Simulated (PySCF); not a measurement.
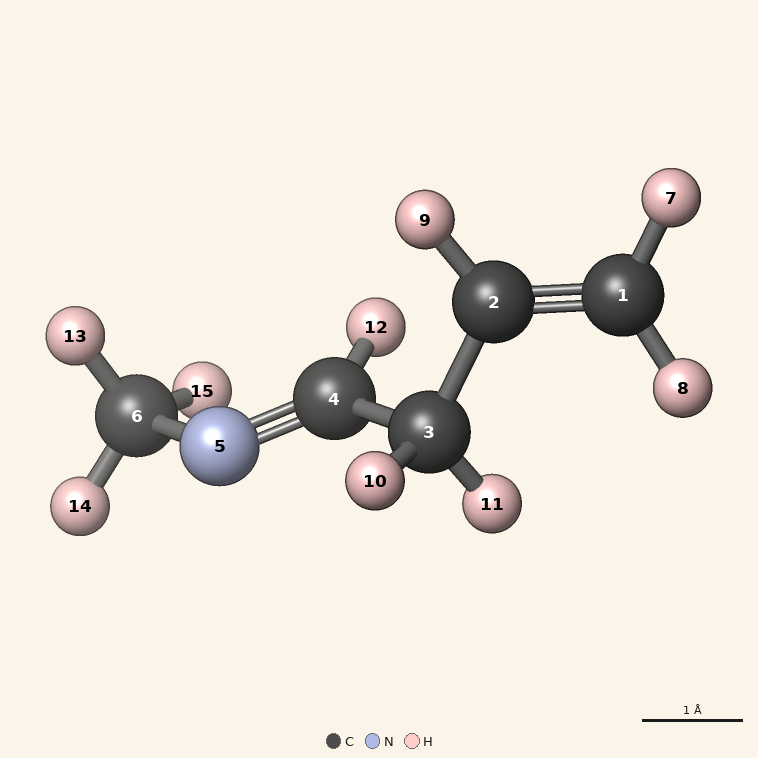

The atoms are numbered. Geometry: a frame of a GFN2-xTB molecular-dynamics simulation, not a minimum.

Which atoms are bonded, and how long are the bonds?

```tsv
bond	length (Å)	order
C1–C2	1.307	double
C1–H7	1.125	single
C1–H8	1.113	single
C2–C3	1.503	single
C2–H9	1.091	single
C3–C4	1.504	single
C3–H10	1.082	single
C3–H11	1.064	single
C4–N5	1.253	double
C4–H12	1.117	single
N5–C6	1.436	single
C6–H13	1.105	single
C6–H14	1.089	single
C6–H15	1.118	single
```

Time and hardware: the PBE0/pcSseg-1 NMR shielding run behind this (15 atoms in its input) took 23 s of wall time on one thread (processor not recorded).
